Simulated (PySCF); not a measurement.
# HF/3-21G run of SnH4 (SMILES [SnH4])

What is the vertical singlet–triplet gap of SnH4 at HF/3-21G? Input form: a Python script.

Program for the calculation: PySCF 2.14.0.

6 further runs of the same task are left out: 6 set aside as unsound or not needed.

## Step 1: The system as given

SnH4 has 5 atoms, charge 0, and is taken as a singlet. SMILES: `[SnH4]`. The shape is that of a PBE0-D4/def2-TZVP optimisation.

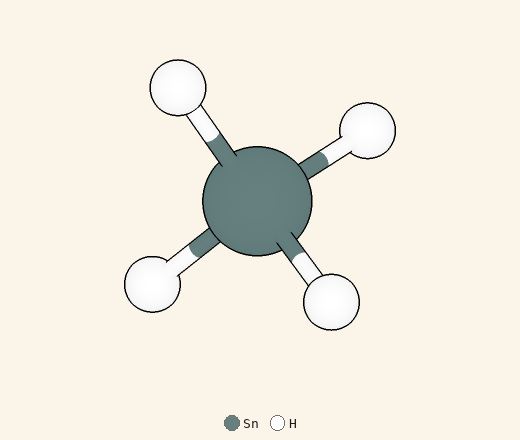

The structure, seen from a chosen angle (tin teal, hydrogen white).

## Step 2: The energy at HF/3-21G

The input, input.py:

```python
# [SnH4]
from pyscf import gto, scf

system = gto.M(
    atom='''
Sn   0.000030   0.000010   0.000040
H    0.823920  -0.853480   1.222940
H   -1.563610   0.403420   0.543140
H   -0.116810  -0.974610  -1.392490
H    0.856470   1.424640  -0.373640
''',
    verbose=4,
    charge=0,
    basis='3-21g',
    spin=0,
    max_memory=1860,
)

calc0 = scf.RHF(system)
calc0.conv_tol = 1e-10
calc0.kernel()
if not calc0.converged:
    calc0 = calc0.newton().run(calc0.mo_coeff, calc0.mo_occ)

e_tot = calc0.e_tot
print('E = %.10f Eh' % e_tot)
```

Launch:

```
$ OMP_NUM_THREADS=1 python input.py
```

Log:

```text
PySCF version 2.14.0

[INPUT] num. atoms = 5
[INPUT] num. electrons = 54
[INPUT] charge = 0
[INPUT] spin (= nelec alpha-beta = 2S) = 0
[INPUT] symmetry False subgroup None
[INPUT] Mole.unit = angstrom
[INPUT] Symbol           X                Y                Z      unit          X                Y                Z       unit  Magmom
[INPUT]  1 Sn     0.000030000000   0.000010000000   0.000040000000 AA    0.000056691784   0.000018897261   0.000075589045 Bohr   0.0
[INPUT]  2 H      0.823920000000  -0.853480000000   1.222940000000 AA    1.556983148552  -1.612843452794   2.311021666776 Bohr   0.0
[INPUT]  3 H     -1.563610000000   0.403420000000   0.543140000000 AA   -2.954794665631   0.762353313172   1.026385847296 Bohr   0.0
[INPUT]  4 H     -0.116810000000  -0.974610000000  -1.392490000000 AA   -0.220738908610  -1.841745978262  -2.631424731196 Bohr   0.0
[INPUT]  5 H      0.856470000000   1.424640000000  -0.373640000000 AA    1.618493733906   2.692179426100  -0.706077269182 Bohr   0.0

nuclear repulsion = 63.2611121882324
number of shells = 21
number of NR pGTOs = 93
number of NR cGTOs = 39
basis = 3-21g
ecp = {}

******** <class 'pyscf.scf.hf.RHF'> ********
method = RHF
initial guess = minao
damping factor = 0
level_shift factor = 0
DIIS = <class 'pyscf.scf.diis.CDIIS'>
diis_start_cycle = 1
diis_space = 8
diis_damp = 0
SCF conv_tol = 1e-10
SCF conv_tol_grad = None
SCF max_cycles = 50
direct_scf = True
direct_scf_tol = 1e-13
Set gradient conv threshold to 1e-05
Initial guess from minao.
init E= -5985.09669532929
  HOMO = -0.395604846732928  LUMO = 0.0945400914187741  gap/eV = 13.33752
cycle= 1 E= -5998.53707493774  delta_E= -13.4  |g|= 0.138  |ddm|= 1.74
  HOMO = -0.44625685952129  LUMO = 0.150429665241982  gap/eV = 16.23667
cycle= 2 E= -5998.54583424462  delta_E= -0.00876  |g|= 0.028  |ddm|= 0.281
  HOMO = -0.447146396606368  LUMO = 0.152242102717992  gap/eV = 16.31019
cycle= 3 E= -5998.54644711052  delta_E= -0.000613  |g|= 0.00455  |ddm|= 0.0971
  HOMO = -0.44655389584065  LUMO = 0.152955413333281  gap/eV = 16.31348
cycle= 4 E= -5998.54646522112  delta_E= -1.81e-05  |g|= 0.0004  |ddm|= 0.0198
  HOMO = -0.446635803714795  LUMO = 0.152898769595208  gap/eV = 16.31417
cycle= 5 E= -5998.54646536803  delta_E= -1.47e-07  |g|= 7.05e-05  |ddm|= 0.00163
  HOMO = -0.446617092785753  LUMO = 0.152912609873379  gap/eV = 16.31403
cycle= 6 E= -5998.54646537253  delta_E= -4.5e-09  |g|= 2.88e-06  |ddm|= 0.000283
  HOMO = -0.446618177530758  LUMO = 0.152911655109583  gap/eV = 16.31404
cycle= 7 E= -5998.54646537255  delta_E= -2.09e-11  |g|= 1.14e-07  |ddm|= 1.17e-05
  HOMO = -0.446618144245688  LUMO = 0.152911674329763  gap/eV = 16.31404
Extra cycle  E= -5998.54646537251  delta_E= 4.09e-11  |g|= 2.28e-08  |ddm|= 2.4e-07
converged SCF energy = -5998.54646537251
E = -5998.5464653725 Eh
```

Run time: 0.58 s. Hardware: 1 thread of Arm Neoverse V2, shared host; peak memory 0.12 GiB.

## Step 3: The triplet at the same level

The input, geometry.xyz:

```xyz
5

Sn     0.000030     0.000010     0.000040
H      0.823920    -0.853480     1.222940
H     -1.563610     0.403420     0.543140
H     -0.116810    -0.974610    -1.392490
H      0.856470     1.424640    -0.373640
```

The input, run.py:

```python
from pyscf import gto

mol = gto.M(
    atom='geometry.xyz',
    charge=0,
    basis='3-21g',
    max_memory=1860,
    verbose=3,
    spin=2,
)

mf = mol.UHF()
mf.conv_tol = 1e-10
mf.kernel()
if not mf.converged:
    mf = mf.newton().run(mf.mo_coeff, mf.mo_occ)

energy = mf.e_tot
print(f'total energy: {energy:.8f} hartree')
```

Launch:

```
$ OMP_NUM_THREADS=1 python run.py
```

Log:

```text
WARN: HOMO 0.0945400914187741 >= LUMO -0.395604846732928

WARN: HOMO -0.0971221561944722 >= LUMO -0.197128858299152

WARN: HOMO -0.0912713572387469 >= LUMO -0.173735530994389

WARN: HOMO -0.0931677593703275 >= LUMO -0.164871270304256

WARN: HOMO -0.0937639020369172 >= LUMO -0.16069719635662

WARN: HOMO -0.094847136233809 >= LUMO -0.157082826538496

WARN: HOMO -0.0948739538186161 >= LUMO -0.158410398876141

WARN: HOMO -0.0915108918270726 >= LUMO -0.165117733236577

WARN: HOMO -0.0913037237379317 >= LUMO -0.166198410325392

WARN: HOMO -0.0914615089881314 >= LUMO -0.165844389732281

WARN: HOMO -0.0916471772318606 >= LUMO -0.165478535665418

WARN: HOMO -0.0914109606282603 >= LUMO -0.165798468734573

WARN: HOMO -0.0914838714816408 >= LUMO -0.165659974714118

WARN: HOMO -0.0915533588220601 >= LUMO -0.165493337445119

WARN: HOMO -0.0916642126382026 >= LUMO -0.165261208640512

WARN: HOMO -0.0916718521039297 >= LUMO -0.16525503752096

WARN: HOMO -0.0916599962812048 >= LUMO -0.165289103490255

WARN: HOMO -0.0916590277389671 >= LUMO -0.165288395338545

WARN: HOMO -0.0916306183483608 >= LUMO -0.165267495752643

WARN: HOMO -0.0916660670546057 >= LUMO -0.165286042733504

WARN: HOMO -0.0916394978223565 >= LUMO -0.165283203862283

WARN: HOMO -0.0916417532221268 >= LUMO -0.165285161015705

WARN: HOMO -0.091641149484236 >= LUMO -0.165285038112732

WARN: HOMO -0.0916420961665838 >= LUMO -0.165284887058342

WARN: HOMO -0.0916421150373148 >= LUMO -0.165285305852146

WARN: HOMO -0.0916421697543677 >= LUMO -0.165285126574359

WARN: HOMO -0.0916422133670904 >= LUMO -0.165284551394922

WARN: HOMO -0.0916421721727139 >= LUMO -0.165284622522785

WARN: HOMO -0.0916421405729344 >= LUMO -0.165284524810699

converged SCF energy = -5998.20737193837  <S^2> = 2.0773723  2S+1 = 3.0511456
total energy: -5998.20737194 hartree
```

It took 0.8 s on 1 thread of Arm Neoverse V2, shared host; peak memory 0.12 GiB.

## Step 4: Summary of results

Level: HF/3-21G.

| quantity | value |
| --- | --- |
| singlet: total energy | -5998.54647 Eh |
| singlet: dipole moment | 0.00 D |
| singlet: HOMO energy | -12.15 eV |
| singlet: LUMO energy | 4.16 eV |
| singlet: HOMO–LUMO gap | 16.31 eV |
| triplet: total energy | -5998.20737 Eh |
| triplet: dipole moment | 0.00 D |
| triplet: HOMO energy (highest over α and β) | -2.49 eV |
| triplet: ⟨S²⟩ | 2.077 |
| vertical energy of the triplet above the singlet | 9.227 eV |

What this shows: At this shape the triplet lies 9.23 eV (890 kJ/mol) above the singlet. Relativity is left out (singlet) although the molecule holds a heavy atom. Relativity is left out (triplet) although the molecule holds a heavy atom.
